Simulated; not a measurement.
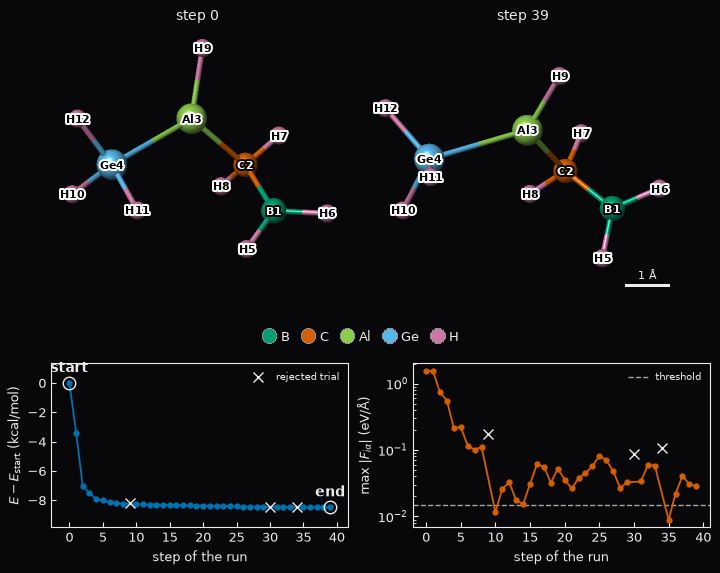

First and last geometry of a relaxation of CH8AlBGe, with the history of the run. A ball-and-stick model, seen from a free direction.

The run was meant to prepare an end point of a later path (torsion) calculation, from a guessed geometry; whether the relaxed structure still is that end point isn't judged here.

These are results of RKS B3LYP/def2-SVP, not measurements.

Input
```yaml
crystal:
  periodic: [false, false, false]
  atoms:
    - { symbol: B, position_ang: [-0.7753, 1.8485, -0.0668] }
    - { symbol: C, position_ang: [-1.2835, 0.6238, 0.7595] }
    - { symbol: Al, position_ang: [0.2228, -0.6229, 0.9536] }
    - { symbol: Ge, position_ang: [1.4113, -1.5346, -1.0189] }
    - { symbol: H, position_ang: [-0.4427, 1.7573, -1.2082] }
    - { symbol: H, position_ang: [-0.8782, 2.9879, 0.3986] }
    - { symbol: H, position_ang: [-1.6008, 0.9501, 1.7676] }
    - { symbol: H, position_ang: [-2.0684, 0.1281, 0.2239] }
    - { symbol: H, position_ang: [0.7893, -0.9919, 2.4659] }
    - { symbol: H, position_ang: [0.3034, -2.3536, -1.8125] }
    - { symbol: H, position_ang: [1.8777, -0.3826, -1.8593] }
    - { symbol: H, position_ang: [2.5214, -2.4654, -0.5695] }
basis:
  gaussian: { orbitals: def2-SVP }
hamiltonian:
  xc: b3lyp
relax:
  f_tol: 0.015
  max_steps: 40
```

Launched with:
```bash
dft run input.yaml --threads 2 --pin off --max-ram 3072MiB --backend cpu --events-out ev --progress --plain --runs-dir out
```

> Did the run converge, and what did it change?

The relaxation stopped without meeting its thresholds, so the last structure isn't shown to be converged. It used up its limit of 40 steps. Over 36 accepted moves (39 points after the start) the energy falls by 8.48 kcal/mol. Largest force component: 1.6 eV/Å at the start, 0.029 eV/Å at the end. The line search rejected the trial steps at points 9, 30, 34 of the run, counted from 0. The forces were under the threshold at step 10 (counted from 0), but the run went on from there. The atom that moves furthest after the best rigid fit is H9 (1.32 Å). Largest moves by element: H 1.32 Å, Al 0.54 Å, B 0.47 Å, Ge 0.23 Å, C 0.19 Å. Among the contacts that change: Al3–H9 1.657 → 1.587 Å, Ge4–H11 1.500 → 1.549 Å, Ge4–H10 1.590 → 1.547 Å, B1–C2 1.562 → 1.523 Å. Bond angles that change, for instance: Al3–Ge4–H10 104.6° → 113.6°, Al3–C2–H7 108.5° → 99.9°, H11–Ge4–H12 114.2° → 106.1°. Among other motions, groups turn about Al3–Ge4 by about 60°, C2–Al3 by about 45°, B1–C2 by about 30°. Cost: 52 s on 2 threads of AMD EPYC 9R45 96-Core Processor (Zen 5), on a shared host, peak memory 0.31 GiB.
